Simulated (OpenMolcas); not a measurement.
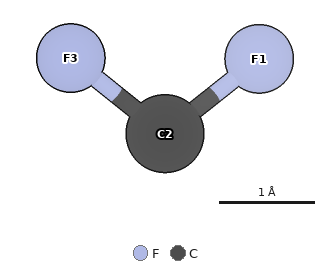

**Figure 1.** The starting structure (ball-and-stick view, seen at an oblique angle; atoms are numbered from 1 in the order of the input).

# Run report: CF2, geometry relaxation (part 1 of 3)

CF2, computed with CASSCF/ANO-RCC-VDZP, DKH2 (OpenMolcas 26.06).

The geometry comes from this level: PBE0-D4/def2-TZVP.

The input
```
* CF2 CASSCF
&GATEWAY
Coord=mol.xyz
Basis=ANO-RCC-VDZP
Group=NoSym
RICD
>>> COPY $CurrDir/step2.RasOrb $Project.RasOrb
>>> EXPORT MOLCAS_MAXITER=40
>>> Do While
&SEWARD
&RASSCF
FileOrb=$Project.RasOrb
Spin=1
Nactel=18 0 0
Inactive=3
Ras2=12
OrbListing=Nothing
&SLAPAF
>>> EndDo
```

File mol.xyz
```
3

F      0.316310     0.971410     0.281600
C      0.382340    -0.318520     0.175150
F     -0.698640    -0.652890    -0.456750
```

Launched with:
```bash
export MOLCAS_MEM=1860
pymolcas step8.inp > step8.log
```

The program's output
```
--- Start Module: gateway ---

                                              &GATEWAY

                       available to each process: 1.9 GB of memory, 1 thread

++    Symmetry information:
      ---------------------

                    Character Table for C1

                             E
                    a        1  x, y, xy, Rz, z, xz, Ry, yz, Rx, I
--

++    Basis set information:
      ----------------------

      Basis set label: F.ANO-RCC...3S2P1D.

      Electronic valence basis set:
      ------------------
      Associated Effective Charge   9.000000 au
      Associated Actual Charge      9.000000 au
      Nuclear Model: Point charge

      Shell  nPrim  nBasis  Cartesian Spherical Contaminant
         s      14       3        X
         p       9       2        X
         d       4       1                 X

      Basis set label: C.ANO-RCC...3S2P1D.

      Electronic valence basis set:
      ------------------
      Associated Effective Charge   6.000000 au
      Associated Actual Charge      6.000000 au
      Nuclear Model: Point charge

      Shell  nPrim  nBasis  Cartesian Spherical Contaminant
         s      14       3        X
         p       9       2        X
         d       4       1                 X

      Basis set label: F.ANO-RCC...3S2P1D.

      Electronic valence basis set:
      ------------------
      Associated Effective Charge   9.000000 au
      Associated Actual Charge      9.000000 au
      Nuclear Model: Point charge

      Shell  nPrim  nBasis  Cartesian Spherical Contaminant
         s      14       3        X
         p       9       2        X
         d       4       1                 X
--

++    Molecular structure info:
      -------------------------

                    ************************************************
                    **** Cartesian Coordinates / bohr, angstrom ****
                    ************************************************

     Center  Label                x              y              z                     x              y              z
        1      F1               0.597739       1.835699       0.532147              0.316310       0.971410       0.281600
        2      C2               0.722518      -0.601916       0.330986              0.382340      -0.318520       0.175150
        3      F3              -1.320238      -1.233783      -0.863132             -0.698640      -0.652890      -0.456750

                    ***************************************
                    *    InterNuclear Distances / bohr    *
                    ***************************************

               1 F1            2 C2            3 F3
    1 F1       0.000000
    2 C2       2.449081        0.000000
    3 F3       3.879067        2.449087        0.000000

                    *******************************************
                    *    InterNuclear Distances / angstrom    *
                    *******************************************

               1 F1            2 C2            3 F3
    1 F1       0.000000
    2 C2       1.295998        0.000000
    3 F3       2.052714        1.296001        0.000000

                    **************************************
                    *    Valence Bond Angles / degree    *
                    **************************************
                          Atom centers                 Phi
                      1 F1       2 C2       3 F3       104.73
--

            Nuclear Potential Energy             64.97942491 au

--- Stop Module: gateway /rc=_RC_ALL_IS_WELL_ ---

>>> COPY step2.RasOrb step8.RasOrb

>>> EXPORT MOLCAS_MAXITER = 40

--- Start Module: seward ---

                                              &SEWARD

                       available to each process: 1.9 GB of memory, 1 thread

               SEWARD will generate:
                  Multipole Moment integrals up to order  2
                  Kinetic Energy integrals
                  Nuclear Attraction integrals (point charge)
                  One-Electron Hamiltonian integrals
                  Velocity integrals
                  Relativistic Douglas-Kroll-Hess integrals:
                    - Parametrization         : EXP
                    - DKH order of Hamiltonian: 2
                    - DKH order of Properties : 0
                         - multipole moment operators
                         - electric potential operators
                         - contact operators
                  Orbital angular momentum around ( -0.1011   0.0843  -0.0463 )
                  Velocity quadrupole around ( -0.1011   0.0843  -0.0463 )
                  Atomic mean-field integrals
                  RI decomposed two-electron repulsion integrals stored Cholesky style
                   - acCD auxiliary basis
                   - CD Threshold:   1.00E-04

                   Integrals are discarded if absolute value <: 1.00E-14
                   Integral cutoff threshold is set to       <: 1.00E-16

            Nuclear Potential Energy             64.97942491 au

      Basis set specifications :
      Symmetry species         a
      Basis functions           42

--- Stop Module: seward /rc=_RC_ALL_IS_WELL_ ---

--- Start Module: rasscf ---

                                              &RASSCF

                       available to each process: 1.9 GB of memory, 1 thread

      Header of the ONEINT file:
      --------------------------

      OrdInt status: non-squared

      Cartesian coordinates in angstrom:
      -----------------------------------------------------
      No.  Label        X            Y            Z
      -----------------------------------------------------
       1   F1         0.31631000   0.97141000   0.28160000
       2   C2         0.38234000  -0.31852000   0.17515000
       3   F3        -0.69864000  -0.65289000  -0.45675000
      -----------------------------------------------------
      Nuclear repulsion energy =   64.97942491

++    Wave function specifications:
      -----------------------------

      Number of closed shell electrons           6
      Number of electrons in active shells      18
      Max number of holes in RAS1 space          0
      Max nr of electrons in RAS3 space          0
      Number of inactive orbitals                3
      Number of active orbitals                 12
      Number of secondary orbitals              27
      Spin quantum number                      0.0
      State symmetry                             1
--

++    Orbital specifications:
      -----------------------

      Symmetry species                           1
                                                 a
      Frozen orbitals                            0
      Inactive orbitals                          3
      Active orbitals                           12
      RAS1 orbitals                              0
      RAS2 orbitals                             12
      RAS3 orbitals                              0
      Secondary orbitals                        27
      Deleted orbitals                           0
      Number of basis functions                 42
--

++    CI expansion specifications:
      ----------------------------

      Number of CSFs                         15730
      Number of spin combinations            24310
      Number of determinants                 48400
      Number of root(s) required                 1
      Root chosen for geometry opt.              1
      CI root used                               1

      highest root included in the CI            1
      max. size of the explicit Hamiltonian    200
--

++    Optimization specifications:
      ----------------------------

      RASSCF algorithm: LK RI/DF
      Maximum number of macro iterations       200
      Maximum number of SX iterations          100
      Threshold for RASSCF energy            1.000E-08
      Threshold for max MO rotation          1.000E-01
      Threshold for max BLB element          1.000E-04
      Level shift parameter                  5.000E-01
      Make Quasi-Newton update
--

      The MO-coefficients are taken from the file:
      step8.RasOrb
      Title: RASSCF average (pseudo-natural) orbitals

      Total molecular charge    0.00

      ************************************************************************************************************************
      *                                            Wave function control section                                             *
      ************************************************************************************************************************

                                         RASSCF iterations: Energy and convergence statistics
                                         ----------------------------------------------------

          iter iter root      energy       change     param      element    value   shift minimum  type update hh:mm:ss
 Nr of preliminary CI iterations:   5
        1   1   15    1  -237.03273331    0.00E+00   1.18E-01*  10  22 1 -4.00E-02*  0.00   0.00    SX    NO    0:00:01
        2   3   12    1  -237.04220422   -9.47E-03*  4.27E-02   12  23 1 -6.47E-03*  0.00   0.00    SX    NO    0:00:00
        3   3   11    1  -237.04318449   -9.80E-04*  2.73E-02   13  24 1 -3.65E-03*  0.00   0.00    SX    NO    0:00:00
        4   4   11    1  -237.04356530   -3.81E-04* -2.01E-02   13  24 1 -2.57E-03*  0.00   0.00    SX    NO    0:00:00
        5   5   11    1  -237.04378457   -2.19E-04*  2.76E-02   13  24 1 -1.90E-03*  0.00   2.50    LS   YES    0:00:00
        6   5    9    1  -237.04398218   -1.98E-04* -2.51E-02    9  27 1 -1.49E-03*  0.00   1.98    LS   YES    0:00:00
        7   5    9    1  -237.04404894   -6.68E-05* -5.96E-03    9  27 1 -1.56E-03*  0.00   1.08    QN   YES    0:00:00
        8   4    9    1  -237.04406085   -1.19E-05*  2.81E-03    9  27 1 -5.87E-04*  0.00   1.35    QN   YES    0:00:00
        9   4    7    1  -237.04406271   -1.86E-06*  5.86E-04   12  28 1  8.24E-05   0.00   1.06    QN   YES    0:00:00
       10   3    6    1  -237.04406280   -9.36E-08* -3.00E-04    9  27 1  4.06E-05   0.00   1.37    QN   YES    0:00:00
       11   3    6    1  -237.04406282   -1.68E-08*  4.71E-05   12  29 1  6.84E-06   0.00   1.10    QN   YES    0:00:00
       12   1    4    1  -237.04406282   -6.12E-10   1.71E-05    9  18 1 -2.55E-06   0.00   1.02    QN   YES    0:00:00
      Convergence after 12 iterations
       13   1    4    1  -237.04406282   -6.10E-11   1.71E-05    9  27 1 -7.83E-07   0.00   1.02    QN   YES    0:00:00

      ************************************************************************************************************************
                                                      Wave function printout:
                       occupation of active orbitals, and spin coupling of open shells (u,d: Spin up or down)
      ************************************************************************************************************************

      Note: transformation to natural orbitals
      has been made, which may change the order of the CSFs.

      printout of CI-coefficients larger than  0.05 for root  1
      energy=    -237.044063
      conf/sym  111111111111     Coeff  Weight
             1  222222222000   0.97475 0.95014
            10  222222022200  -0.05634 0.00317
            21  222222u2udd0   0.05374 0.00289
           642  222u22u22d0d  -0.06253 0.00391
           652  222u2222d0ud  -0.07384 0.00545
          2066  222202222200  -0.05111 0.00261

      Natural orbitals and occupation numbers for root  1
      sym 1:   1.999627   1.999605   1.997445   1.973799   1.990152   1.984515   1.979994   1.996179   1.975967   0.041921
               0.028712   0.032084

      ************************************************************************************************************************
      *                                                    Final results                                                     *
      ************************************************************************************************************************

++    Final optimization conditions:
      ------------------------------

      Average CI energy                            -237.04406282
      RASSCF energy for state  1                   -237.04406282
      Super-CI energy                                -0.00000000
      RASSCF energy change                            0.00000000
      Max change in MO coefficients              -1.766E-05
      Max non-diagonal density matrix element     1.714E-05
      Maximum BLB matrix element                 -7.829E-07
      (orbital pair   9,  27 in symmetry   1)
      Norm of electronic gradient            2.577E-06
--

      Final state energy(ies):
      ------------------------

::    RASSCF root number  1 Total energy:   -237.04406282
      Von Neumann Entropy (Root   1) =  0.37414

      Mulliken population analysis for root number:  1
      -----------------------------------------------

++    Molecular charges:
      ------------------

      Mulliken charges per centre
      ---------------------------

                F1      C2      F3
      Total    9.1446  5.7108  9.1446

      N-E     -0.1446  0.2892 -0.1446

      Total electronic charge=   24.000000

      Total            charge=   -0.000000
--

      Expectation values of various properties for root number:  1
      -----------------------------------------------------------

++    Molecular properties:
      ---------------------

      Charge (e):
                      =   -0.0000
      Dipole Moment (debye):
      Origin of the operator (angstrom)=   -0.0535    0.0446   -0.0245
                   X= -4.1836E-01               Y=  3.4855E-01               Z= -1.9165E-01           Total=  5.7728E-01
      Quadrupole Moment (debye*angstrom):
      Origin of the operator (angstrom)=   -0.0535    0.0446   -0.0245
                  XX= -1.6436E+01              XY=  6.4469E-01              XZ= -9.7438E-01              YY= -1.6574E+01
                  YZ=  1.2910E-01              ZZ= -1.5058E+01
      In traceless form (debye*angstrom)
                  XX= -6.1985E-01              XY=  9.6704E-01              XZ= -1.4616E+00              YY= -8.2775E-01
                  YZ=  1.9365E-01              ZZ=  1.4476E+00
--

      LoProp population analysis for root number:  1
      -----------------------------------------------

++    LoProp analysis:
      ----------------
```

Timing: the OpenMolcas run behind this (3 atoms in its input) needed 45 s on one thread of Intel Xeon 6975P-C (Granite Rapids). The host was shared with other jobs, which can slow a run.
